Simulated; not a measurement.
InAs2 (charge −1): single-point calculation

- system: InAs2, charge −1, multiplicity 2
- method: UKS B2GP-PLYP/STO-3G

The geometry comes from this level: r2SCAN-D4/def2-TZVPD.

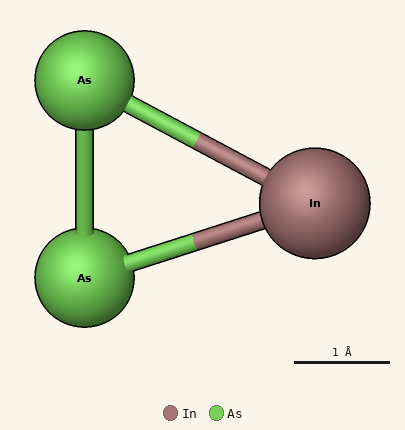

Figure 1. The structure as given in the input (ball-and-stick view, seen at a tilt). Sticks mark near contacts. Bond lengths as drawn: As–As 2.27 Å and As–In 2.75 Å.

**The input**
```yaml
crystal:
  periodic: [false, false, false]
  atoms:
    - {symbol: In, position_ang: [-1.088308, -0.963864, 0.821285]}
    - {symbol: As, position_ang: [-0.181100, 1.352837, -0.349595]}
    - {symbol: As, position_ang: [1.269407, -0.388983, -0.471690]}
basis:
  gaussian: {orbitals: STO-3G, final_grid: {core_spheres: 8, valence_spheres: 7, degree: 23}}
total_charge: -1
magnetization: {spin_polarized: true, initial_magnetization: 1}
hamiltonian: {xc: {name: B2GP-PLYP}}
scf: {omitted_lower_state_checks: [starts]}
output: {forces: true}
```

Machine: 4 threads of Arm Neoverse V1, 23 GiB of memory available, shared host.

Launched with:
```bash
dft run in.yaml --threads 4 --pin off --events-out ev --progress --plain --max-ram 3916MiB
```

**Output**
```
Error: a molecule whose nuclei and cores have a total charge of 115 cannot have a net charge of -1 together with 1 unpaired electrons
```

**Outcome**

| quantity | value |
| --- | --- |
| outcome | refused by the program |

**Diagnosis**

The input was spoiled on purpose: the charge and multiplicity don't fit the number of electrons. The program refused the input: “a molecule whose nuclei and cores have a total charge of 115 cannot have a net charge of -1 together with 1 unpaired electrons”

The run behind this (3 atoms in its input) lasted 0.05 s of wall time on 4 threads of Arm Neoverse V1. The machine was shared, so the time is rough. The program was a development build.
